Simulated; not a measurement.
## Single-point calculation, with input and output: LiCl

- system: LiCl (Pm-3m, 2 atoms in the cell)
- method: DFT, PBE, plane waves, PAW, no spin polarisation

The structure was built on a prototype by a generator. The geometry comes from this level: r2SCAN (a point of a series of volumes). It belongs to a series of runs on one base structure; here: volume +8%.

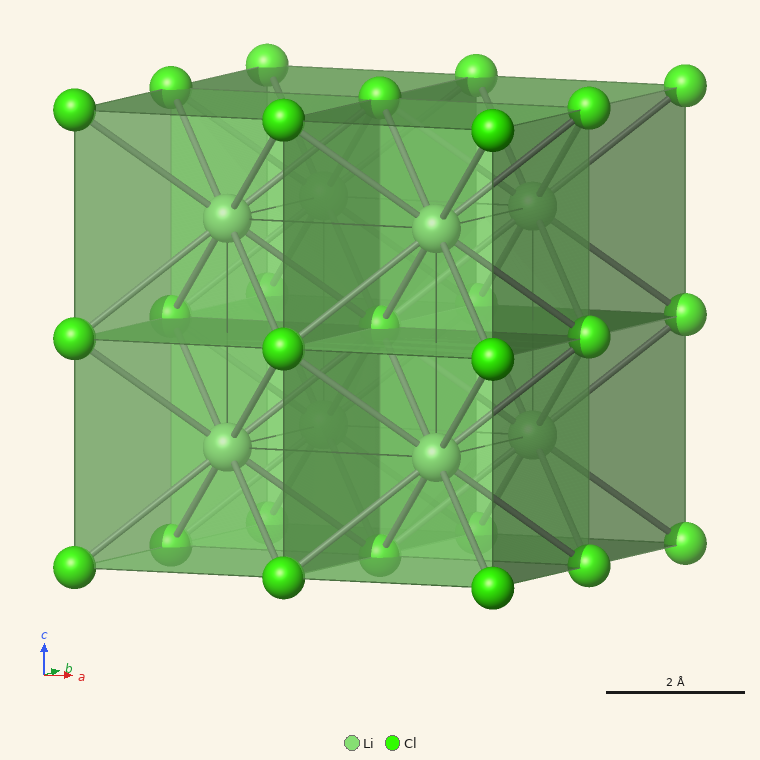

The input geometry (polyhedral view of the cell of the calculation, seen at an oblique angle; polyhedra are completed across the faces of the cell).

### Input file
```yaml
crystal:
  lattice:
    - [3.35612558, 0.0, 0.0]
    - [0.0, 3.35612558, 0.0]
    - [0.0, 0.0, 3.35612558]
  atoms:
    - { symbol: Li, position: [0.0, 0.0, 0.0] }
    - { symbol: Cl, position: [0.5, 0.5, 0.5] }
kpoints:
  mp_grid: { grid: [4, 4, 4] }
hamiltonian:
  xc: pbe
scf:
  occupations: { method: fermi_dirac, width: 0.02 }
  n_extra_bands: 4
output:
  forces: true
  stress: true
  eigenvalues: true
basis:
  ecutwfc: 260
```

Hardware: 2 threads of Arm Neoverse V1, 24 GiB of memory available, shared host.

Launched with:
```bash
dft run input.yaml --threads 2 --pin off --max-ram 2764MiB --backend cpu --events-out ev --progress --plain --runs-dir out
```

### Output
```
Warning: basis.ecutwfc = 260 eV is below the records' recommended 420 eV, and the density's cutoff is lower with it unless basis.ecutrho_ratio is high enough to keep the records' density cutoff: compare with a run at a higher cutoff
scf.n_extra_bands = 4 over 5 filled bands (N_el = 10.0): the run solves 9 bands
Engine: dft, aarch64-unknown-linux-gnu
Pseudopotentials: kind: paw
Pseudopotential: Li, paw, valence charge 3, recommended cutoff 420 eV (normal), Li.paw
Pseudopotential: Cl, paw, valence charge 7, recommended cutoff 420 eV (normal), Cl.paw
Functional definition: PBE
  parameter kappa = 0.804
  parameter beta = 0.06672455060314922
  exchange = pbe_x(kappa = kappa, mu = beta*pi^2/3)
  correlation = pbe_c(beta = beta)
Crystal: 2 atoms, lattice volume = 37.802 Å³
Basis set: ecut = 260 eV, 365 PW (Γ), exchange–correlation on 36×36×36 points (8 copies of the dense FFT grid, shifted against one another)
Bands: 9, of which v1, the nominal top of the filled ones, is band 5 counted from 1 (4 counted from 0)
Symmetry: 48 space group operations
Space group: Pm-3m (ITA 221), of the structure as read, at distance tolerance 3.4e-5 Å
k-points: 10 of 64
Non-local potential: Li, projectors of the file, l = 0: 3, l = 1: 2, l = 2: 1
Non-local potential: Cl, projectors of the file, l = 0: 2, l = 1: 2, l = 2: 2
PAW form: soft (Blöchl's): semilocal exchange-correlation on the pseudo side does not see the compensation charge
PAW one-centre angular grid: Li, 110 points (default); XC on 64 Gauss nodes
PAW one-centre angular grid: Cl, 110 points (default); XC on 64 Gauss nodes
Initial density: superposition of atomic densities (neutral atoms: chi_scale 0, normalization atom), corrected by the library's trained network
Initial wavefunctions: pseudopotential atomic-orbital guess
Functional: x = pbe(κ = 0.804, μ = 0.2195149727645171), c = pbe(β = 0.06672455060314922)
SCF iter   1: F=—  HF=-1287.170134 eV  |F-HF|=—  |Δ(HF+E_count)|=         —  Δρ=2.95e-3  dr2=6.54e-4  ethr=1.77e-3  ⟨swp⟩=6.4  Hψ=610  notcnv=0
preconditioner: auto → none  [insulator: Δε(μ)=4.122 eV  Ē_g=13.114 eV  σ=0.020 eV  W_gap=1.00  n_scr=6 (ndim 8)  ℏωp=17.1 eV  f_vac=0.000  D(μ)=0.00/eV (n_scr^D=0)  ε∞_Penn≈2.7]
SCF iter   2: F=—  HF=-1287.170390 eV  |F-HF|=—  |Δ(HF+E_count)|=   2.56e-4  Δρ=1.42e-3  dr2=2.14e-4  ethr=6.54e-6  ⟨swp⟩=2.8  Hψ=257  notcnv=0
SCF iter   3: F=—  HF=-1287.170591 eV  |F-HF|=—  |Δ(HF+E_count)|=   2.02e-4  Δρ=5.52e-4  dr2=1.58e-4  ethr=2.14e-6  ⟨swp⟩=2.0  Hψ=170  notcnv=0
SCF iter   4: F=—  HF=-1287.170537 eV  |F-HF|=—  |Δ(HF+E_count)|=   5.45e-5  Δρ=1.80e-4  dr2=1.21e-5  ethr=1.58e-6  ⟨swp⟩=2.2  Hψ=126  notcnv=0
SCF iter   5: F=—  HF=-1287.170381 eV  |F-HF|=—  |Δ(HF+E_count)|=   1.56e-4  Δρ=3.63e-5  dr2=8.43e-7  ethr=1.21e-7  ⟨swp⟩=2.0  Hψ=130  notcnv=0
SCF iter   6: F=—  HF=-1287.170381 eV  |F-HF|=—  |Δ(HF+E_count)|=   1.51e-7  Δρ=1.45e-5  dr2=1.36e-7  ethr=8.43e-9  ⟨swp⟩=1.9  Hψ=118  notcnv=0
SCF iter   7: F=-1287.170381 eV  HF=-1287.170381 eV  |F-HF|=7.99e-10  |Δ(HF+E_count)|=   2.56e-8  Δρ=1.45e-6  dr2=1.43e-9  ethr=1.00e-9  ⟨swp⟩=3.9  Hψ=241  notcnv=0
SCF 1 converged in 7 iterations: F = -1287.170381 eV  dr2 = 1.43e-9
  greatest PAW one-centre occupation: 0.998 electrons in one spin orbital (limit 2), on the Li atom at site 0 (counted from 0), in its partial waves of l = 0
```

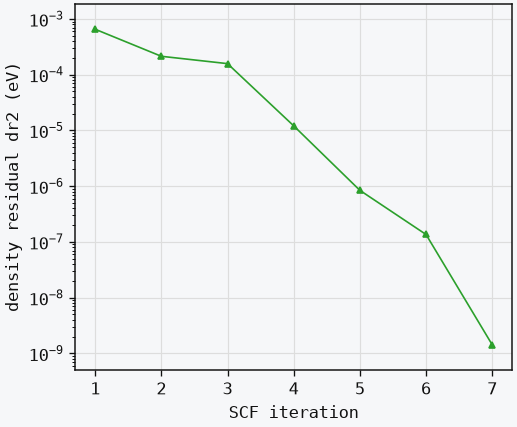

Convergence of the self-consistent field: density residual dr2 against the SCF iteration. The residual falls at every step.

```
SCF converged after 7 iterations
Free energy (F): -1287.170381 eV
Harris-Foulkes:  -1287.170381 eV  (|F-HF|=7.99e-10)
Internal energy: -1287.170381 eV  (E = F + TS)
E sigma→0 (E₀):  -1287.170381 eV
Fermi energy:    4.025854 eV
--- Per-component energies (eV) ---
  E_band       = -108.245897
  E_kinetic    = 182.517927
  E_local      = -342.293036  (includes V_loc(G=0)·N_el)
  E_nonlocal   = -4.815405
  E_hartree    = 101.232555
  E_xc         = -118.166587
  E_vxc        = -136.272303  (∫ρ·V_xc dr)
  E_paw        = -680.356992  (= ΣΔE_a)
  E_vpaw       = -9.849610  (= ΣTr[D̂ρ^β])
  E_aug_tail   = 0.000882  (compensation charges beyond the density's cutoff)
  E_ewald      = -425.289725
  E_smearing   = -0.000000  (= −TS)
  E_closure    = 0.000000  (closes the sum)
  Σ components = -1287.170381   (vs F -1287.170381, Δ=0.00e0)
--- Forces (eV/Å), atoms counted from 1 ---
  atom   1  Li    -0.00000000     0.00000000    -0.00000000
  atom   2  Cl     0.00000000     0.00000000     0.00000000
  max |Σ_I F_I| component: 6.61e-31 eV/Å
--- Stress (GPa, compression-positive) ---
       -1.577874       0.000000       0.000000
       -0.000000      -1.577874       0.000000
        0.000000       0.000000      -1.577874
  P = ⅓ Tr σ = -1.5779 GPa (-15.779 kbar)
--- Band table (eV; the first three rows and the last of 10) ---
  k-point 0: bands = ["-43.4909", "-11.9318", "1.2405", "1.2405", "1.2405", "6.0785", "10.6935", "10.6935", "14.6578"]
  k-point 1: bands = ["-43.4892", "-11.7272", "-0.3959", "1.4381", "1.4381", "7.0707", "11.2043", "11.3558", "13.1371"]
  k-point 2: bands = ["-43.4901", "-11.5017", "-1.5819", "1.6508", "1.6508", "7.6621", "10.8997", "12.0049", "12.0049"]
  k-point 9: bands = ["-43.4857", "-10.7161", "-0.2398", "-0.2398", "-0.2398", "7.2868", "7.2868", "7.2868", "13.4253"]
```

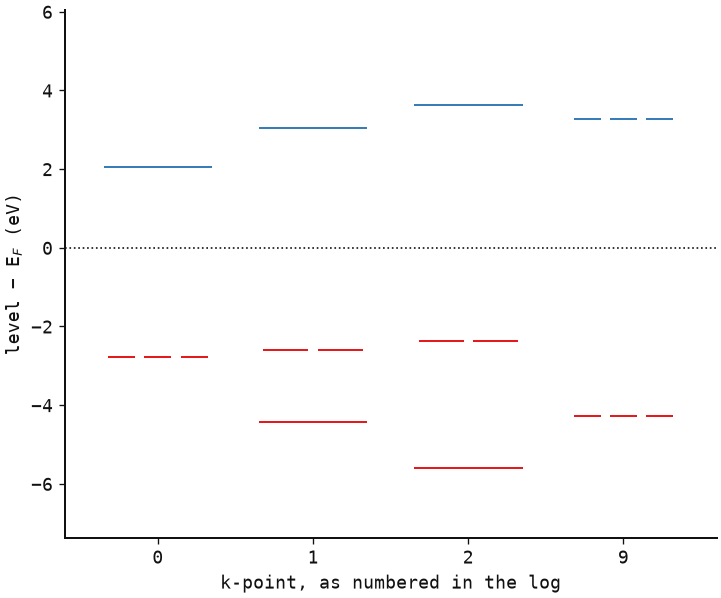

Kohn–Sham levels near the Fermi level (dotted) at the few k-points that the log prints; levels within 0.02 eV of each other stand side by side. Among these points the highest filled and lowest empty levels are 4.43 eV apart; the gap on the full mesh, 4.13 eV, has an edge at a point that isn't printed.

### Key numbers

- outcome: converged
- space group (tolerance 0.01 Å): Pm-3m (221)
- electrons treated: 10
- free energy: −1287.1704 eV
- Fermi energy: 4.026 eV
- gap on the k-point mesh: 4.13 eV
- pressure: −1.58 GPa
- largest force (length of the vector): under 0.001 eV/Å
- peak memory: 0.23 GiB

Warnings of the run: the cutoff is below the recommended one.

The PBE single point behind this (2 atoms in its input) took 0.25 s of wall time on 2 threads of Arm Neoverse V1. The machine was shared, and the program was a development build.
